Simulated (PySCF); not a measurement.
**NMR shielding calculation, with input and output: C₂H₁₁N₃Si₂**

- system: C₂H₁₁N₃Si₂
- method: GIAO wB97X/pcSseg-1 NMR shielding, non-relativistic, gas phase (PySCF 2.14.0)

The geometry comes from this level: GFN2-xTB. Figures and captions count atoms from 1; the log counts them from 0 in places.

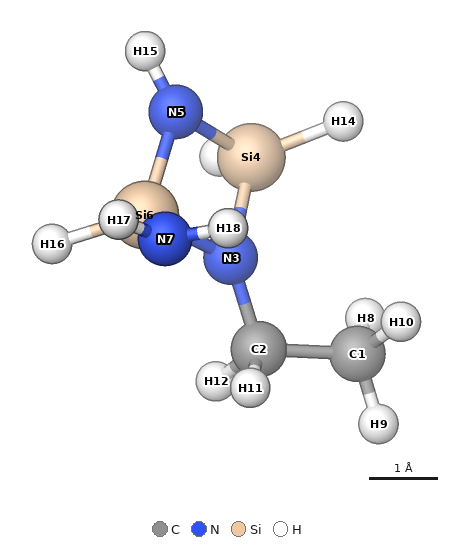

*The structure (ball-and-stick view, seen at a tilt; atoms are numbered from 1 in the order of the input).*

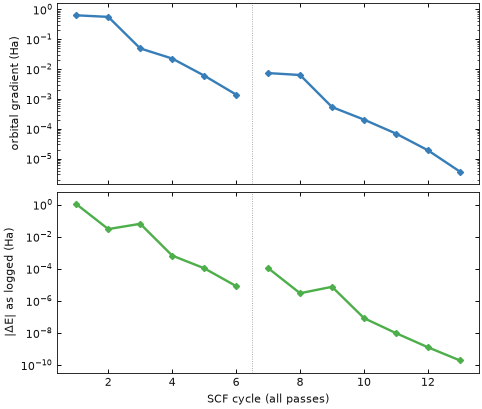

*Convergence of the self-consistent field: orbital gradient and size of the energy change against the SCF cycle. The dotted line marks the change from a coarse to the final integration grid.*

The first 6 cycles use a coarse grid, the final grid takes over at cycle 7, and the field converges after 13 cycles in all.

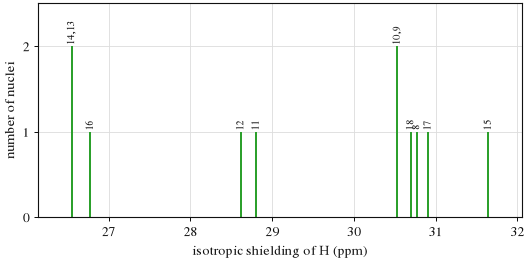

*Isotropic shieldings of the hydrogen nuclei in this fixed geometry, labelled by atom number; shielding grows to the right, so chemical shift grows to the left.*

The least shielded is H14 (26.5 ppm), the most shielded H15 (31.6 ppm).

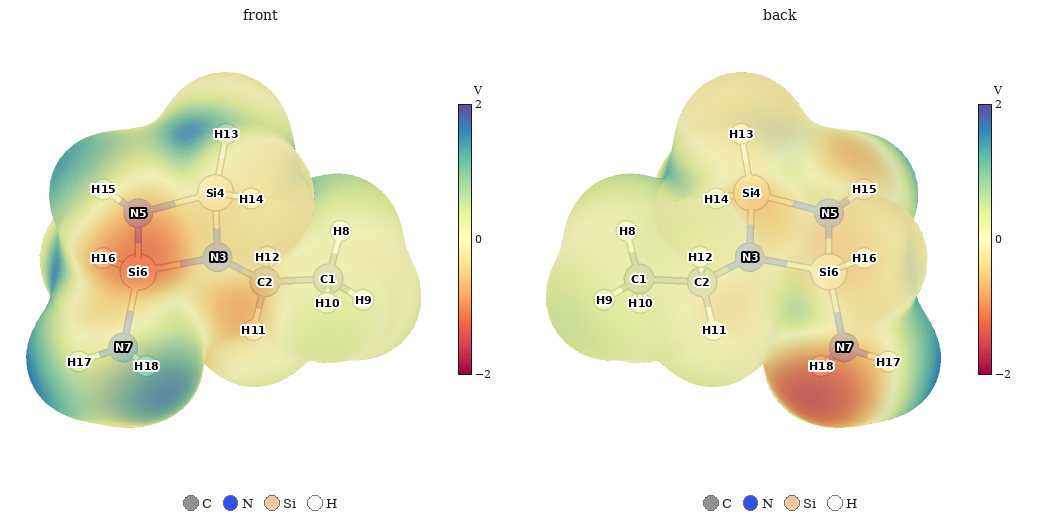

*The molecular electrostatic potential painted on the density surface at 0.002 e/bohr³, seen at a tilt and from behind; red is negative and blue positive.*

Its dipole moment is 1.14 D.

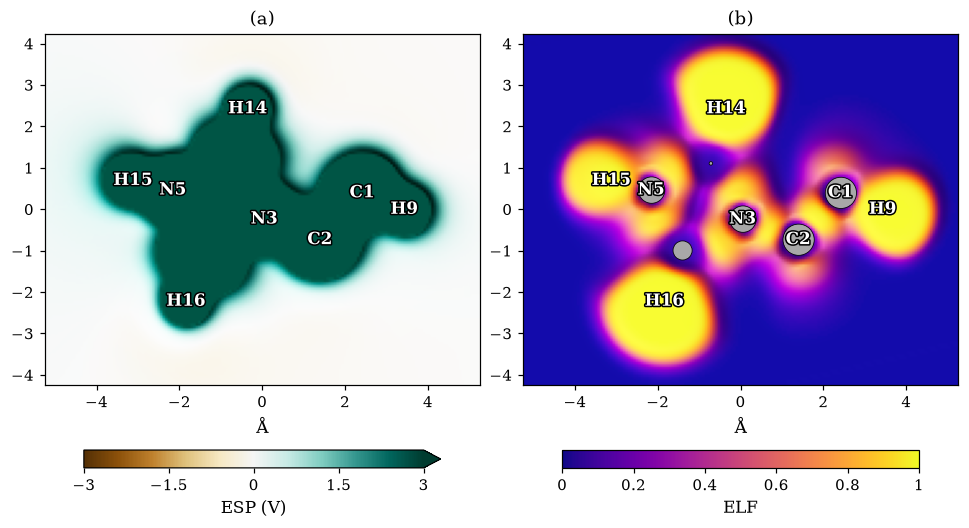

*(a) electrostatic potential; (b) electron localisation function on the plane of atoms C2, C1 and H9. Grey discs, where drawn, cover atomic cores.*

C–N (1.43 Å): the ELF peaks at about 0.95 between the atoms, which marks a covalent bond. C–C (1.52 Å): the ELF peaks at about 0.95 between the atoms, as expected for localised, shared-pair bonding. N–H (1.00 Å): the ELF climbs to about 1 towards the hydrogen, as it does in any bond to H (a covalent bond by its length). C–H (1.09 Å): the ELF climbs to about 1 towards the hydrogen (a covalent bond by its length).

The input and output of the run follow.

Input
```
{"job": {"kind": "nmr", "xc": "wB97X", "basis": "pcSseg-1", "pop": false}, "charge": 0, "multiplicity": 1}
C     -2.279467    -0.065376    -0.968673
C     -1.144469    -0.924826    -0.425593
N     -0.125348    -0.128312     0.192188
Si    -0.210524     1.262896     1.228046
N      1.515085     1.052612     1.320544
Si     1.565890    -0.460621     0.450410
N      2.404891    -0.631803    -1.038827
H     -2.761784     0.466416    -0.151607
H     -3.017494    -0.683731    -1.474828
H     -1.886556     0.666768    -1.669433
H     -0.687847    -1.495690    -1.241410
H     -1.560237    -1.652619     0.290554
H     -0.925373     1.050976     2.487705
H     -0.599741     2.506940     0.566285
H      2.181908     1.479824     1.935702
H      1.911720    -1.622493     1.261301
H      3.383709    -0.860665    -1.011527
H      2.226879     0.046022    -1.762493
```

The first line tells a small driver script what to run in PySCF; the rest is the geometry in Å.

Run as:
```bash
OMP_NUM_THREADS=1 python <driver script> task.json out
```

What the program printed
```
coarse grid: 15432 points
cycle   1  E = -825.9246436421  dE =  1.070e+00  |g| = 6.347e-01  |ddm| = 3.781e+00
cycle   2  E = -825.9543539167  dE = -2.971e-02  |g| = 5.619e-01  |ddm| = 8.377e-01
cycle   3  E = -826.0177178317  dE = -6.336e-02  |g| = 4.935e-02  |ddm| = 4.208e-01
cycle   4  E = -826.0183783041  dE = -6.605e-04  |g| = 2.262e-02  |ddm| = 7.778e-02
cycle   5  E = -826.0184859563  dE = -1.077e-04  |g| = 6.071e-03  |ddm| = 2.326e-02
cycle   6  E = -826.0184942347  dE = -8.278e-06  |g| = 1.404e-03  |ddm| = 6.958e-03
final grid: 138336 points
cycle   7  E = -826.0627312136  dE = -1.097e-04  |g| = 7.376e-03  |ddm| = 2.888e-02
cycle   8  E = -826.0627341944  dE = -2.981e-06  |g| = 6.358e-03  |ddm| = 8.967e-03
cycle   9  E = -826.0627417021  dE = -7.508e-06  |g| = 5.366e-04  |ddm| = 3.984e-03
cycle  10  E = -826.0627417857  dE = -8.355e-08  |g| = 2.040e-04  |ddm| = 9.216e-04
cycle  11  E = -826.0627417954  dE = -9.707e-09  |g| = 6.952e-05  |ddm| = 2.867e-04
cycle  12  E = -826.0627417966  dE = -1.272e-09  |g| = 1.915e-05  |ddm| = 8.844e-05
cycle  13  E = -826.0627417968  dE = -1.933e-10  |g| = 3.705e-06  |ddm| = 5.559e-05
converged SCF energy = -826.0627417968

GIAO shielding tensors (ppm)
atom      isotropic    diamagn.    paramagn.     s11        s22        s33       span
  0 C      167.613     248.231     -80.618    152.301    163.271    187.267     34.966
  1 C      151.245     240.778     -89.533    133.433    145.271    175.031     41.598
  2 N      224.998     331.405    -106.406    168.890    225.866    280.239    111.349
  3 Si     388.691     882.237    -493.545    362.926    384.894    418.255     55.329
  4 N      238.649     326.164     -87.515    206.423    221.222    288.301     81.878
  5 Si     384.983     882.139    -497.156    353.152    382.870    418.929     65.777
  6 N      231.008     318.574     -87.567    206.873    218.333    267.817     60.945
  7 H       30.769      30.863      -0.094     26.775     29.736     35.796      9.022
  8 H       30.548      28.248       2.301     26.244     27.397     38.003     11.759
  9 H       30.514      31.350      -0.837     27.010     29.082     35.449      8.440
 10 H       28.806      31.093      -2.287     22.918     29.497     34.002     11.085
 11 H       28.617      30.098      -1.480     22.740     27.973     35.138     12.398
 12 H       26.557      30.841      -4.284     23.593     24.068     32.010      8.417
 13 H       26.537      31.373      -4.836     23.252     24.233     32.127      8.876
 14 H       31.646      31.829      -0.184     24.416     26.065     44.456     20.040
 15 H       26.775      30.584      -3.809     23.067     24.681     32.577      9.509
 16 H       30.908      29.055       1.853     24.602     26.122     42.000     17.398
 17 H       30.697      33.247      -2.550     23.998     27.561     40.532     16.533
```

Results in brief

| quantity | value |
| --- | --- |
| outcome | converged |
| total energy | −826.062742 hartree |
| HOMO | −8.67 eV |
| LUMO | 2.43 eV |
| dipole moment | 1.14 D |
| isotropic shielding, C | 151.2 to 167.6 ppm |
| isotropic shielding, N | 225.0 to 238.6 ppm |
| isotropic shielding, Si | 385.0 to 388.7 ppm |
| isotropic shielding, H | 26.5 to 31.6 ppm |
| hardware | 1 CPU thread, shared host |
| wall time | 41 s |
| peak memory | 0.97 GiB |

Settings chosen away from the usual ones: wB97X/pcSseg-1.

Hardware: one thread of Arm Neoverse V2. The machine was shared with other jobs.
